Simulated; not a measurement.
Pt: geometry relaxation

System: Pt (Fm-3m, 1 atom in the cell).
Method: DFT, PBE, PAW with the program's default frozen-core files, scalar-relativistic, no spin polarisation.

The structure was built on a prototype by a generator; it need not be a known phase. It belongs to a series of runs on one base structure; here: cell relaxed at zero pressure. Figures and captions count atoms from 1; the log counts them from 0 in places.

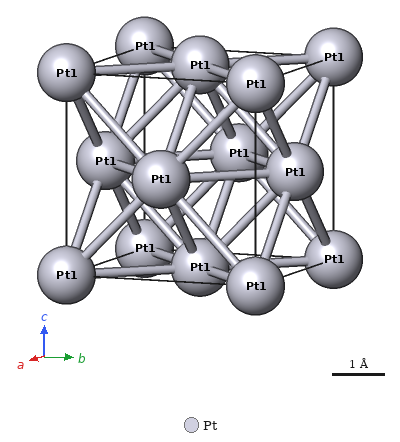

**Figure 1.** The starting structure (ball-and-stick view of the cell 4 times as large as that of the calculation, set on its symmetry axes, seen slightly off an axis; atoms are numbered from 1 in the order of the input).

**Input file**
```yaml
crystal:
  lattice:
    - [0.0, 1.9857740511, 1.9857740511]
    - [1.9857740511, 0.0, 1.9857740511]
    - [1.9857740511, 1.9857740511, 0.0]
  atoms:
    - { symbol: Pt, position: [0.0, 0.0, 0.0] }
kpoints:
  mp_grid: { grid: [17, 17, 17] }
scf:
  occupations: { method: fermi_dirac, width: 0.05 }
hamiltonian:
  xc: pbe
  pseudopotentials: { kind: paw }
output:
  forces: true
  stress: true
relax:
  f_tol: 0.005
  max_steps: 40
  cell: {}
```

Machine: 1 thread of Intel Xeon (Sapphire Rapids), 32 GiB of memory available, shared host.

Launch command:
```bash
dft run input.yaml --threads 1 --pin off --max-ram 3584MiB --backend cpu --events-out ev --progress --plain --runs-dir out
```

**Log**
```
Engine: dft, x86_64-unknown-linux-gnu
Pseudopotentials: kind: paw
Pseudopotential: Pt, paw, valence charge 18, recommended cutoff 420 eV (normal), Pt.paw
Functional definition: PBE
  parameter kappa = 0.804
  parameter beta = 0.06672455060314922
  exchange = pbe_x(kappa = kappa, mu = beta*pi^2/3)
  correlation = pbe_c(beta = beta)
Crystal: 1 atoms, lattice volume = 15.661 Å³
Basis set: ecut = 420 eV, 331 PW (Γ), exchange–correlation on 40×40×40 points (8 copies of the dense FFT grid, shifted against one another)
Bands: 13, of which v1, the nominal top of the filled ones, is band 9 counted from 1 (8 counted from 0)
Symmetry: 48 space group operations
Space group: Fm-3m (ITA 225), of the structure as read, at distance tolerance 2.5e-5 Å
k-points: 165 of 4913
Non-local potential: Pt, projectors of the file, l = 0: 3, l = 1: 2, l = 2: 2, l = 3: 1
PAW form: soft (Blöchl's): semilocal exchange-correlation on the pseudo side does not see the compensation charge
PAW one-centre angular grid: Pt, 590 points (default); XC on 64 Gauss nodes
Initial density: superposition of atomic densities (neutral atoms: chi_scale 0, normalization atom), corrected by the library's trained network
Initial wavefunctions: pseudopotential atomic-orbital guess
Functional: x = pbe(κ = 0.804, μ = 0.2195149727645171), c = pbe(β = 0.06672455060314922)
SCF iter   1: F=—  HF=-12523.024534 eV  |F-HF|=—  |Δ(HF+E_count)|=         —  Δρ=3.48e-3  dr2=2.86e-4  ethr=1.77e-3  ⟨swp⟩=5.0  Hψ=11745  notcnv=0
preconditioner: auto → none  [metal: Δε(μ)=0.006 eV  Ē_g=13.819 eV  σ=0.050 eV  W_gap=0.03  n_scr=8 (ndim 8)  ℏωp=29.7 eV  f_vac=0.000  D(μ)=1.97/eV (n_scr^D=26)  sad-step TF]
SCF iter   2: F=—  HF=-12523.024972 eV  |F-HF|=—  |Δ(HF+E_count)|=   4.38e-4  Δρ=1.91e-3  dr2=9.52e-5  ethr=1.59e-6  ⟨swp⟩=2.5  Hψ=4617  notcnv=0
SCF iter   3: F=—  HF=-12523.025143 eV  |F-HF|=—  |Δ(HF+E_count)|=   1.71e-4  Δρ=3.14e-4  dr2=1.53e-5  ethr=5.29e-7  ⟨swp⟩=2.0  Hψ=2993  notcnv=0
SCF iter   4: F=—  HF=-12523.025138 eV  |F-HF|=—  |Δ(HF+E_count)|=   4.50e-6  Δρ=9.38e-5  dr2=6.44e-7  ethr=8.51e-8  ⟨swp⟩=2.5  Hψ=3012  notcnv=0
iter 5 did not close the SCF: its close was put off for the readings that it lacked (scf_convergence_deferred on its scf_iter line)
SCF iter   5: F=-12523.025138 eV  HF=-12523.025138 eV  |F-HF|=4.96e-9  |Δ(HF+E_count)|=   1.45e-7  Δρ=2.07e-5  dr2=1.97e-8  ethr=3.58e-9  ⟨swp⟩=2.3  Hψ=2993  notcnv=0
SCF iter   6: F=-12523.025138 eV  HF=-12523.025138 eV  |F-HF|=1.41e-9  |Δ(HF+E_count)|=   1.02e-8  Δρ=4.55e-6  dr2=2.54e-9  ethr=1.10e-10  ⟨swp⟩=2.0  Hψ=7011  notcnv=0
SCF 1 converged in 6 iterations: F = -12523.025138 eV  dr2 = 2.54e-9
  greatest PAW one-centre occupation: 1.000 electrons in one spin orbital (limit 2), on the Pt atom at site 0 (counted from 0), in its partial waves of l = 0
relax step   1: F+E_penalty+E_count = -12523.02513838 eV  Δ(F+E_penalty+E_count) = +0.000e0 eV  max|allowed force component| = 0.000e0 eV/Å  Δτ_max = 0.0000 Å  P = -0.248 GPa  Ω = 15.661 Å³  (6 SCF iters, dr2 threshold 1.00e-7 eV, accepted)
Crystal: 1 atoms, lattice volume = 15.616 Å³
Basis set: ecut = 420 eV, 307 PW (Γ), exchange–correlation on 40×40×40 points (8 copies of the dense FFT grid, shifted against one another)
Initial density: handed on by an earlier stage of this run
Initial wavefunctions: those handed on with the density
iter 1 solved again at ethr=2.24e-8 eV; its pass at ethr=3.10e-3 eV (dr2=4.03e-6 eV) is discarded
SCF iter   1: F=—  HF=-12523.025130 eV  |F-HF|=—  |Δ(HF+E_count)|=         —  Δρ=2.08e-4  dr2=4.90e-6  ethr=2.24e-8  ⟨swp⟩=2.0  Hψ=13798  notcnv=0
preconditioner: auto → none  [metal: Δε(μ)=0.005 eV  Ē_g=13.851 eV  σ=0.050 eV  W_gap=0.03  n_scr=8 (ndim 8)  ℏωp=29.7 eV  f_vac=0.000  D(μ)=1.96/eV (n_scr^D=26)]
SCF iter   2: F=—  HF=-12523.025128 eV  |F-HF|=—  |Δ(HF+E_count)|=   1.21e-6  Δρ=9.87e-5  dr2=5.22e-7  ethr=2.24e-8  ⟨swp⟩=2.0  Hψ=2954  notcnv=0
SCF iter   3: F=-12523.025128 eV  HF=-12523.025128 eV  |F-HF|=7.31e-9  |Δ(HF+E_count)|=   2.21e-8  Δρ=4.00e-5  dr2=9.40e-8  ethr=5.56e-10  ⟨swp⟩=4.0  Hψ=6940  notcnv=0
SCF 2 converged in 3 iterations: F = -12523.025128 eV  dr2 = 9.40e-8
relax step   2: F+E_penalty+E_count = -12523.02512837 eV  Δ(F+E_penalty+E_count) = +1.001e-5 eV  max|allowed force component| = 0.000e0 eV/Å  Δτ_max = 0.0000 Å  P = +0.465 GPa  Ω = 15.616 Å³  energy of the carried Pulay correction = +2.004e-5 eV  (3 SCF iters, dr2 threshold 1.00e-7 eV, rejected (line search))
Crystal: 1 atoms, lattice volume = 15.645 Å³
iter 1 solved again at ethr=5.34e-9 eV; its pass at ethr=3.10e-3 eV (dr2=9.62e-7 eV) is discarded
SCF iter   1: F=—  HF=-12523.025158 eV  |F-HF|=—  |Δ(HF+E_count)|=         —  Δρ=1.01e-4  dr2=1.36e-6  ethr=5.34e-9  ⟨swp⟩=2.0  Hψ=13798  notcnv=0
preconditioner: auto → none  [metal: Δε(μ)=0.005 eV  Ē_g=13.831 eV  σ=0.050 eV  W_gap=0.03  n_scr=8 (ndim 8)  ℏωp=29.7 eV  f_vac=0.000  D(μ)=1.97/eV (n_scr^D=26)]
SCF iter   2: F=—  HF=-12523.025158 eV  |F-HF|=—  |Δ(HF+E_count)|=   6.14e-7  Δρ=4.41e-5  dr2=1.14e-7  ethr=5.34e-9  ⟨swp⟩=2.0  Hψ=3082  notcnv=0
SCF iter   3: F=—  HF=-12523.025158 eV  |F-HF|=—  |Δ(HF+E_count)|=   1.56e-8  Δρ=1.89e-5  dr2=2.02e-8  ethr=6.36e-10  ⟨swp⟩=2.7  Hψ=3805  notcnv=0
SCF iter   4: F=—  HF=-12523.025158 eV  |F-HF|=—  |Δ(HF+E_count)|=   1.42e-9  Δρ=5.81e-6  dr2=1.84e-9  ethr=1.12e-10  ⟨swp⟩=1.0  Hψ=2145  notcnv=0
SCF iter   5: F=—  HF=-12523.025158 eV  |F-HF|=—  |Δ(HF+E_count)|=  2.40e-10  Δρ=8.23e-7  dr2=3.75e-11  ethr=1.02e-11  ⟨swp⟩=1.1  Hψ=2235  notcnv=0
SCF iter   6: F=-12523.025158 eV  HF=-12523.025158 eV  |F-HF|=3.64e-12  |Δ(HF+E_count)|=  9.09e-12  Δρ=7.33e-8  dr2=2.14e-13  ethr=1.00e-12  ⟨swp⟩=5.0  Hψ=7808  notcnv=0
SCF 3 converged in 6 iterations: F = -12523.025158 eV  dr2 = 2.14e-13
relax step   3: F+E_penalty+E_count = -12523.02515755 eV  Δ(F+E_penalty+E_count) = -1.917e-5 eV  max|allowed force component| = 0.000e0 eV/Å  Δτ_max = 0.0000 Å  P = -0.001 GPa  Ω = 15.645 Å³  energy of the carried Pulay correction = +6.975e-6 eV  (6 SCF iters, accepted)
Initial wavefunctions: pseudopotential atomic-orbital guess (no wavefunctions were taken with the density)
iter 1 solved again at ethr=1.54e-8 eV; its pass at ethr=3.10e-3 eV (dr2=2.77e-6 eV) is discarded
SCF iter   1: F=—  HF=-12523.025152 eV  |F-HF|=—  |Δ(HF+E_count)|=         —  Δρ=2.75e-6  dr2=2.07e-10  ethr=1.54e-8  ⟨swp⟩=2.9  Hψ=17254  notcnv=0
SCF iter   2: F=—  HF=-12523.025151 eV  |F-HF|=—  |Δ(HF+E_count)|=   5.76e-7  Δρ=1.27e-6  dr2=4.39e-11  ethr=1.15e-12  ⟨swp⟩=2.2  Hψ=3729  notcnv=0
SCF iter   3: F=-12523.025151 eV  HF=-12523.025151 eV  |F-HF|=5.46e-12  |Δ(HF+E_count)|=  1.27e-11  Δρ=3.50e-7  dr2=9.05e-12  ethr=1.00e-12  ⟨swp⟩=5.0  Hψ=8186  notcnv=0
SCF 4 converged in 3 iterations: F = -12523.025151 eV  dr2 = 9.05e-12
relax step   4: F+E_penalty+E_count = -12523.02515117 eV  Δ(F+E_penalty+E_count) = +6.379e-6 eV  max|allowed force component| = 0.000e0 eV/Å  Δτ_max = 0.0000 Å  P = -0.001 GPa  Ω = 15.645 Å³  stress off target by 9.47e-4 GPa  SCF on the basis re-selected at this cell (its energy is not comparable with the rows above)  (3 SCF iters)
```

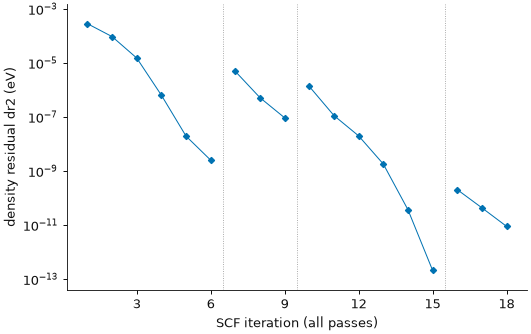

**Figure 2.** Convergence of the self-consistent field: density residual dr2 against the SCF iteration. The dotted lines part the SCF passes of the relaxation: geometry steps, rejected trials and re-solves on a re-selected basis. The passes take 6, 3, 6 and 3 iterations.

```
basis re-selected at this cell: Δ(F+E_penalty+E_count) = +6.379e-6 eV, ΔP = +0.000 GPa vs the last step (what re-selecting the basis moved, of the pressure what is left beyond the Pulay correction that the steps carried, after the strain that the cell walked since its last selection, with what the two solves' SCF thresholds leave and, on support functions, any second-order correction that the steps lacked; it is no measure of the basis error at this ecutwfc). This SCF's stress stands 9.47e-4 GPa from its target on what of the cell is left free (relax.cell.stress_tol is 5.00e-2 GPa) and its largest allowed force component is 0.00e0 eV/Å (relax.f_tol is 5.00e-3 eV/Å): within both
SCF converged after 3 iterations
Free energy (F): -12523.025151 eV
Harris-Foulkes:  -12523.025151 eV  (|F-HF|=5.46e-12)
Internal energy: -12523.009503 eV  (E = F + TS)
E sigma→0 (E₀):  -12523.017327 eV
Entropy (-TS):   -0.015648 eV (-15.648 meV/atom)
Fermi energy:    22.278312 eV
--- Per-component energies (eV) ---
  E_band       = -145.335242
  E_kinetic    = 637.024331
  E_local      = -1509.658435  (includes V_loc(G=0)·N_el)
  E_nonlocal   = 199.815815
  E_hartree    = 559.185172
  E_xc         = -261.600338
  E_vxc        = -302.600588  (∫ρ·V_xc dr)
  E_paw        = -9453.897946  (= ΣΔE_a)
  E_vpaw       = -288.286781  (= ΣTr[D̂ρ^β])
  E_aug_tail   = 0.000204  (compensation charges beyond the density's cutoff)
  E_ewald      = -2693.878306
  E_smearing   = -0.015648  (= −TS)
  E_closure    = -0.000000  (closes the sum)
  Σ components = -12523.025151   (vs F -12523.025151, Δ=0.00e0)
--- Forces (eV/Å), atoms counted from 1 ---
  atom   1  Pt    -0.00000000    -0.00000000     0.00000000
  max |Σ_I F_I| component: 5.59e-31 eV/Å
--- Stress (GPa, compression-positive) ---
       -0.000947      -0.000000      -0.000000
       -0.000000      -0.000947      -0.000000
       -0.000000      -0.000000      -0.000947
  P = ⅓ Tr σ = -0.0009 GPa (-0.009 kbar)
--- Relaxed structure (3 steps of the walk, 2 accepted, 1 SCFs on fresh bases) ---
  F+E_penalty+E_count = -12523.02515117 eV   max|allowed force component| = 0.000e0 eV/Å   (the final SCF, on the basis selected at the relaxed cell)
  cell:  # Å, volume = 15.6454 Å³
    - [-5.09537203289559e-35, 1.985112487042056, 1.985112487042056]
    - [1.985112487042056, 7.643058049343385e-35, 1.985112487042056]
    - [1.985112487042056, 1.985112487042056, -1.7833802115134564e-34]
  atoms:
    - { symbol: Pt, position: [0.0, 0.0, 0.0] }
```

**Trajectory as extended XYZ (Å, eV, eV/Å), 4 frames, from step=1 to step=4**
```
1
Lattice="0.0000 1.9858 1.9858 1.9858 0.0000 1.9858 1.9858 1.9858 0.0000" Properties=species:S:1:pos:R:3:forces:R:3 step=1 energy=-12523.02514 pressure_GPa=-0.25
Pt    0.0000    0.0000    0.0000    0.0000   0.0000   0.0000
1
Lattice="0.0000 1.9839 1.9839 1.9839 0.0000 1.9839 1.9839 1.9839 0.0000" Properties=species:S:1:pos:R:3:forces:R:3 step=2 energy=-12523.02513 pressure_GPa=0.47 accepted=F
Pt    0.0000    0.0000    0.0000    0.0000   0.0000   0.0000
1
Lattice="0.0000 1.9851 1.9851 1.9851 0.0000 1.9851 1.9851 1.9851 0.0000" Properties=species:S:1:pos:R:3:forces:R:3 step=3 energy=-12523.02516 pressure_GPa=-0.00
Pt    0.0000    0.0000    0.0000    0.0000   0.0000   0.0000
1
Lattice="0.0000 1.9851 1.9851 1.9851 0.0000 1.9851 1.9851 1.9851 0.0000" Properties=species:S:1:pos:R:3:forces:R:3 step=4 energy=-12523.02515 pressure_GPa=-0.00
Pt    0.0000    0.0000    0.0000    0.0000   0.0000   0.0000
```

**Key numbers**

| quantity | value |
| --- | --- |
| outcome | converged |
| space group (tolerance 0.01 Å) | Fm-3m (225) |
| electrons treated | 18 |
| free energy | −12523.0252 eV |
| Fermi energy | 22.278 eV |
| pressure | 0.00 GPa |
| final volume | 15.65 Å³ |
| largest force (length of the vector) at the end | under 0.001 eV/Å |
| final cell | a = 2.807 Å, b = 2.807 Å, c = 2.807 Å, α = 60.00°, β = 60.00°, γ = 60.00° |
| wall time | 4 s |
| peak memory | 0.38 GiB |

**Notes**

Spin–orbit coupling is left out, which matters for Pt.
